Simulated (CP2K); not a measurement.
**CH6AlNO (SMILES [CH3][Al]([NH2])[OH]): PBE/DZVP-MOLOPT-SR-GTH (core potential)**

Aim: the vertical ionisation energy of CH6AlNO at PBE/DZVP-MOLOPT-SR-GTH (core potential), from 2 runs. 

The results are computed with CP2K 2026.2.

1 further run of the same task is left out (set aside as unsound or not needed).

### 1 Starting point

The species is CH6AlNO (10 atoms), meant as a singlet with charge 0. As SMILES, `[CH3][Al]([NH2])[OH]`. Geometry: relaxed at PBE0-D4/def2-TZVP. This is one conformer, not always the lowest.

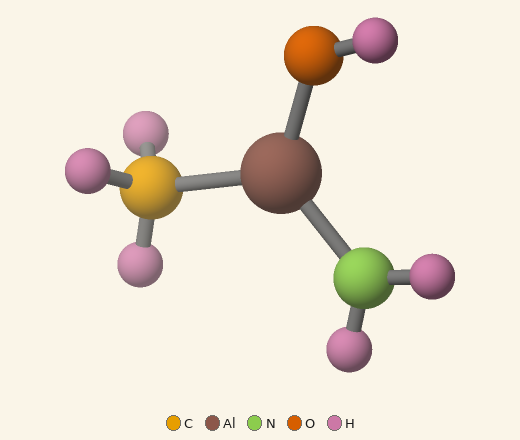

The structure, seen from a chosen angle (carbon amber, aluminium brown, nitrogen green, oxygen orange, hydrogen pink).

### 2 The energy at PBE/DZVP-MOLOPT-SR-GTH (core potential)

File gas.inp:

```
&GLOBAL
   PROJECT gas
   RUN_TYPE ENERGY
   PRINT_LEVEL MEDIUM
&END GLOBAL

&FORCE_EVAL
   METHOD QUICKSTEP
   &DFT
      BASIS_SET_FILE_NAME BASIS_MOLOPT
      POTENTIAL_FILE_NAME GTH_POTENTIALS
      CHARGE 0
      MULTIPLICITY 1
      &QS
         METHOD GPW
         EPS_DEFAULT 1.0E-10
      &END QS
      &MGRID
         CUTOFF 400
         REL_CUTOFF 50
         NGRIDS 4
      &END MGRID
      &POISSON
         PERIODIC NONE
         POISSON_SOLVER MULTIPOLE
      &END POISSON
      &SCF
         SCF_GUESS ATOMIC
         EPS_SCF 1.0E-06
         MAX_SCF 150
         ADDED_MOS 5
         &DIAGONALIZATION
            ALGORITHM STANDARD
         &END DIAGONALIZATION
         &MIXING
            METHOD PULAY_MIXING
            ALPHA 0.3
            NBUFFER 4
         &END MIXING
      &END SCF
      &XC
         &XC_FUNCTIONAL PBE
         &END XC_FUNCTIONAL
      &END XC
      &PRINT
         &MOMENTS
            PERIODIC F
            REFERENCE COM
            MAX_MOMENT 1
         &END MOMENTS
         &MO ON
            ENERGIES T
            OCCUPATION_NUMBERS T
            NDIGITS 6
            &EACH
               QS_SCF 0
            &END EACH
            ADD_LAST NUMERIC
         &END MO
         &HIRSHFELD OFF
         &END HIRSHFELD
      &END PRINT
   &END DFT
   &SUBSYS
      &CELL
         ABC [angstrom] 11.6 11.2 9.4
         PERIODIC NONE
      &END CELL
      &COORD
         C     -1.256300     1.059400    -0.079900
         Al     0.360100    -0.011800    -0.153900
         N      0.497500    -1.553400     0.706800
         O      1.665800     0.571500    -1.074400
         H     -1.627800     1.276900    -1.085300
         H     -1.064700     2.023600     0.399900
         H     -2.058000     0.565600     0.474700
         H     -0.239800    -1.950800     1.265800
         H      1.301300    -2.159000     0.719500
         H      2.504900     0.126700    -1.170100
      &END COORD
      &TOPOLOGY
         &CENTER_COORDINATES
         &END CENTER_COORDINATES
      &END TOPOLOGY
      &KIND C
         BASIS_SET DZVP-MOLOPT-SR-GTH-q4
         POTENTIAL GTH-PBE-q4
      &END KIND
      &KIND Al
         BASIS_SET DZVP-MOLOPT-SR-GTH-q3
         POTENTIAL GTH-PBE-q3
      &END KIND
      &KIND N
         BASIS_SET DZVP-MOLOPT-SR-GTH-q5
         POTENTIAL GTH-PBE-q5
      &END KIND
      &KIND O
         BASIS_SET DZVP-MOLOPT-SR-GTH-q6
         POTENTIAL GTH-PBE-q6
      &END KIND
      &KIND H
         BASIS_SET DZVP-MOLOPT-SR-GTH-q1
         POTENTIAL GTH-PBE-q1
      &END KIND
   &END SUBSYS
&END FORCE_EVAL
```

Run with:

```sh
OMP_NUM_THREADS=1 cp2k.psmp gas.inp > gas.out
```

Output:

```text
CP2K| version string:                                       CP2K version 2026.2
[...]
 GLOBAL| Method name                                                        CP2K
[...]
 GLOBAL| Run type                                                         ENERGY
[...]
 DFT| Spin restricted Kohn-Sham (RKS) calculation                            RKS
 DFT| Multiplicity                                                             1
[...]
 DFT| Charge                                                                   0
[...]
 FUNCTIONAL| PBE:
 QS| Method:                                                                 GPW
[...]
 QS| Density cutoff [a.u.]:                                                200.0
[...]
 QS| Relative density cutoff [a.u.]:                                        25.0
[...]
                             - Atoms:                                         10
[...]
                             - Spherical basis functions:                     82
[...]
 Number of electrons:                                                         24
[...]
     1 NoMix/Diag. 0.30E+00    1.3     1.25609116       -36.4145196270 -3.64E+01
[...]
    27 Pulay/Diag. 0.30E+00    1.7     0.00000034       -37.3625935722 -8.02E-06
  *** SCF run converged in    27 steps ***
[...]
  Overlap energy of the core charge distribution:               0.00000112096104
  Self energy of the core charge distribution:                -93.81657343420339
  Core Hamiltonian energy:                                     27.78541241741690
  Hartree energy:                                              39.47988687146499
  Exchange-correlation energy:                                -10.81132054786591
  Total energy:                                               -37.36259357222637
[...]
                     Mulliken Population Analysis
 #  Atom  Element  Kind  Atomic population                           Net charge
       1     C        1          4.433893                             -0.433893
       2     Al       2          2.194073                              0.805927
       3     N        3          5.401099                             -0.401099
       4     O        4          6.468811                             -0.468811
       5     H        5          0.931492                              0.068508
       6     H        5          0.931844                              0.068156
       7     H        5          0.933670                              0.066330
       8     H        5          0.908877                              0.091123
       9     H        5          0.909618                              0.090382
      10     H        5          0.886622                              0.113378
 # Total charge                             24.000000                 -0.000000
[...]
  Dipole moment [Debye]
    X=  0.2353151E+00 Y= -0.1478107E+01 Z=  0.7948476E+00  Total=      1.6946846
 ENERGY| Total FORCE_EVAL ( QS ) energy [hartree]            -37.362593572226373
[...]
```

Wall time 46 s (1 thread of Intel Xeon 6975P-C (Granite Rapids), shared host); peak memory 1.3 GiB.

### 3 The doublet cation, same level

File qs.inp:

```
&GLOBAL
  PROJECT_NAME qs
  RUN_TYPE ENERGY
  PRINT_LEVEL MEDIUM
&END GLOBAL

&FORCE_EVAL
  METHOD QUICKSTEP
  &DFT
    BASIS_SET_FILE_NAME BASIS_MOLOPT
    POTENTIAL_FILE_NAME GTH_POTENTIALS
    CHARGE 1
    MULTIPLICITY 2
    UKS T
    &QS
      METHOD GPW
      EPS_DEFAULT 1.0E-10
    &END QS
    &MGRID
      CUTOFF 400
      REL_CUTOFF 50
      NGRIDS 4
    &END MGRID
    &POISSON
      PERIODIC NONE
      POISSON_SOLVER MULTIPOLE
    &END POISSON
    &SCF
      SCF_GUESS ATOMIC
      EPS_SCF 1.0E-06
      MAX_SCF 30
      &OT
        MINIMIZER CG
        PRECONDITIONER FULL_ALL
      &END OT
      &OUTER_SCF
        EPS_SCF 1.0E-06
        MAX_SCF 10
      &END OUTER_SCF
    &END SCF
    &XC
      &XC_FUNCTIONAL PBE
      &END XC_FUNCTIONAL
    &END XC
    &PRINT
      &MOMENTS
        PERIODIC F
        REFERENCE COM
        MAX_MOMENT 1
      &END MOMENTS
      &MO_CUBES
        NLUMO 5
        NHOMO -1
        WRITE_CUBE F
      &END MO_CUBES
      &HIRSHFELD OFF
      &END HIRSHFELD
    &END PRINT
  &END DFT
  &SUBSYS
    &CELL
      ABC 11.6 11.2 9.4
      PERIODIC NONE
    &END CELL
    &COORD
      C      4.320250     6.727100     4.572250
      Al     5.936650     5.655900     4.498250
      N      6.074050     4.114300     5.358950
      O      7.242350     6.239200     3.577750
      H      3.948750     6.944600     3.566850
      H      4.511850     7.691300     5.052050
      H      3.518550     6.233300     5.126850
      H      5.336750     3.716900     5.917950
      H      6.877850     3.508700     5.371650
      H      8.081450     5.794400     3.482050
    &END COORD
    &KIND C
      BASIS_SET DZVP-MOLOPT-SR-GTH-q4
      POTENTIAL GTH-PBE-q4
    &END KIND
    &KIND Al
      BASIS_SET DZVP-MOLOPT-SR-GTH-q3
      POTENTIAL GTH-PBE-q3
    &END KIND
    &KIND N
      BASIS_SET DZVP-MOLOPT-SR-GTH-q5
      POTENTIAL GTH-PBE-q5
    &END KIND
    &KIND O
      BASIS_SET DZVP-MOLOPT-SR-GTH-q6
      POTENTIAL GTH-PBE-q6
    &END KIND
    &KIND H
      BASIS_SET DZVP-MOLOPT-SR-GTH-q1
      POTENTIAL GTH-PBE-q1
    &END KIND
  &END SUBSYS
&END FORCE_EVAL
```

Run with:

```sh
OMP_NUM_THREADS=1 cp2k.psmp -i qs.inp -o qs.out
```

Output, cut to the lines that bear on the results:

```text
CP2K| version string:                                       CP2K version 2026.2
[...]
 GLOBAL| Method name                                                        CP2K
[...]
 GLOBAL| Run type                                                         ENERGY
[...]
 DFT| Spin unrestricted (spin-polarized) Kohn-Sham calculation               UKS
 DFT| Multiplicity                                                             2
[...]
 DFT| Charge                                                                   1
[...]
 FUNCTIONAL| PBE:
 QS| Method:                                                                 GPW
[...]
 QS| Density cutoff [a.u.]:                                                200.0
[...]
 QS| Relative density cutoff [a.u.]:                                        25.0
[...]
                             - Atoms:                                         10
[...]
                             - Spherical basis functions:                     82
[...]
 Number of electrons:                                                         12
[...]
     1 OT CG       0.15E+00    2.3     0.09883046       -34.9734338518 -3.50E+01
[...]
     5 OT CG       0.27E+00    2.7     0.00000073       -37.0186641349 -1.06E-09
  *** SCF run converged in     5 steps ***
[...]
  Overlap energy of the core charge distribution:               0.00000112096104
  Self energy of the core charge distribution:                -93.81657343420339
  Core Hamiltonian energy:                                     27.52942626542072
  Hartree energy:                                              39.76068430427460
  Exchange-correlation energy:                                -10.49220239138821
  Total energy:                                               -37.01866413493524
[...]
                     Mulliken Population Analysis
 #  Atom  Element  Kind  Atomic population (alpha,beta) Net charge  Spin moment
       1     C        1         2.224185     2.117897    -0.342082     0.106289
       2     Al       2         1.016320     1.008427     0.975253     0.007893
       3     N        3         2.881916     2.200458    -0.082374     0.681458
       4     O        4         3.270027     3.048737    -0.318765     0.221290
[...]
  Dipole moment [Debye]
    X=  0.2939625E+00 Y= -0.3973609E+01 Z=  0.2208501E+01  Total=      4.5555969
[...]
 HOMO - LUMO gap [eV] :    0.059865
 ENERGY| Total FORCE_EVAL ( QS ) energy [hartree]            -37.018664134935243
[...]
```

Run time: 2.3 min. Hardware: 1 thread of Intel Xeon 6975P-C (Granite Rapids), shared host; peak memory 1.2 GiB.

### 4 Results

At PBE/DZVP-MOLOPT-SR-GTH (core potential):

```
                                          quantity         value
                     singlet CH6AlNO: total energy  -37.36259 Eh
                    singlet CH6AlNO: dipole moment        1.69 D
                      singlet CH6AlNO: HOMO energy      -5.84 eV
                      singlet CH6AlNO: LUMO energy      -0.05 eV
                    singlet CH6AlNO: HOMO–LUMO gap       5.79 eV
                      doublet cation: total energy  -37.01866 Eh
doublet cation: HOMO energy (highest over α and β)     -12.61 eV
 doublet cation: LUMO energy (lowest over α and β)     -12.55 eV
                              doublet cation: ⟨S²⟩         0.756
vertical ionisation energy (to the doublet cation)      9.359 eV
```

**Reading.** Removing an electron at fixed nuclei costs 9.36 eV (903 kJ/mol). −ε(HOMO) before ionisation, 5.84 eV, is 3.52 eV below this ionisation energy.
